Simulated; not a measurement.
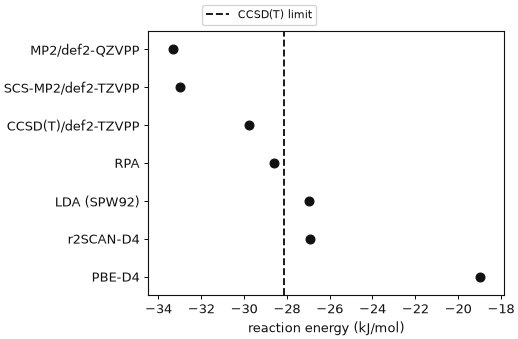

Electronic reaction energy of BSiH₃BrF (FB([SiH3])Br) + C₂H₆ (CC) → C₂H₅BBrF (CCB(F)Br) + SiH₄ ([SiH4]) (SMILES in brackets) at several levels (functionals in def2-TZVPP unless a basis is named), isolated molecules at PBE0-D4 triple-zeta geometries, minima by their frequencies, no zero-point or thermal terms. The line is frozen-core CCSD(T) at the basis limit (MP2 extrapolated from triple and quadruple zeta, plus CCSD(T) less MP2 in a smaller set). RPA holds a correlation term that converges slowly with the basis, so part of the distance to the limit is basis error. The distance of MP2/def2-QZVPP, SCS-MP2/def2-TZVPP and CCSD(T)/def2-TZVPP to the limit includes basis error.

**What range do the values span, the line included?**

From −33.3 kJ/mol (MP2/def2-QZVPP) to −19.0 kJ/mol (PBE-D4).

**Give the values.**

| level | kJ/mol | less CCSD(T) limit |
| --- | --- | --- |
| MP2/def2-QZVPP | −33.3 | −5.2 |
| SCS-MP2/def2-TZVPP | −33.0 | −4.9 |
| CCSD(T)/def2-TZVPP | −29.8 | −1.7 |
| RPA | −28.6 | −0.5 |
| LDA (SPW92) | −27.0 | 1.1 |
| r2SCAN-D4 | −26.9 | 1.2 |
| PBE-D4 | −19.0 | 9.1 |
| CCSD(T) limit | −28.1 | 0.0 |

Known limits of this run: no scalar relativity up to krypton; outer-core shells are correlated without core-valence functions, which makes the correlated values less sure; one conformer of each flexible molecule.
